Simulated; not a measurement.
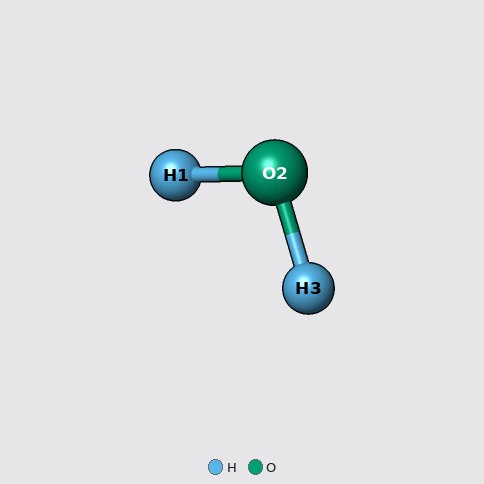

The atoms are numbered. The geometry was computed by an optimisation with PBE0-D4/def2-TZVP.

### How are the neighbours of atom 2 arranged?

O2 has 2 neighbours (H1 at 0.96, H3 at 0.96 Å); the arrangement is bent.

Timing: the PBE0-D4/def2-TZVP relaxation behind this (3 atoms in its input) needed 0.6 s on 4 threads of Arm Neoverse V2. The host was shared with other jobs. The program was a development build.
